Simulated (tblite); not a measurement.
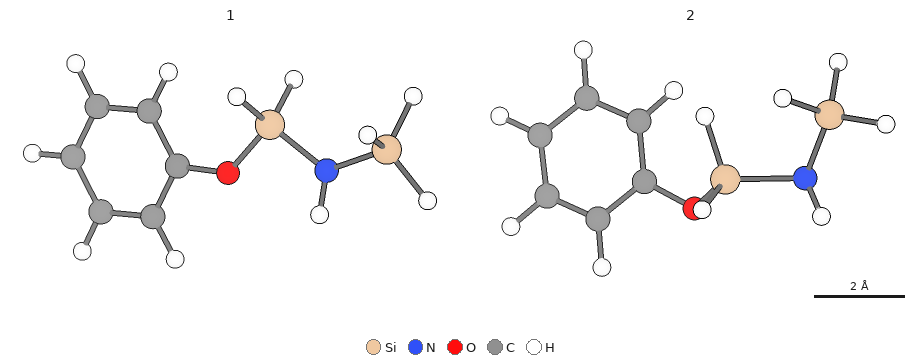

Two geometries of C6H11NOSi2, drawn at one scale. One is the start of a relaxation, the other its converged end. The picture is a ball-and-stick view, seen at a tilt.

Level of theory: GFN2-xTB geometry optimisation, gas phase (tblite 0.8.0). 

> Which of the two is the end point?

Structure 1 is the relaxed one. An H atom moves most after the best rigid fit: 2.55 Å. Largest moves by element: H 2.55 Å, Si 1.26 Å, O 0.89 Å, C 0.74 Å, N 0.57 Å. Some distances before and after: O–Si 1.735 → 1.626 Å, N–Si 1.785 → 1.717 Å, C–O 1.381 → 1.346 Å, H–N 1.039 → 1.006 Å. Bond angles that change, for instance: Si–N–Si 106.8° → 126.5°, Si–O–C 119.4° → 131.6°, N–Si–O 110.9° → 100.7°. Among other motions, torsion angles change about C–O by about 50°, O–Si by about 35°. After 243 geometry steps the energy has fallen by 0.961 eV. Cost: 3.2 s on 1 thread of Intel(R) Xeon(R) Platinum 8488C (shared host).
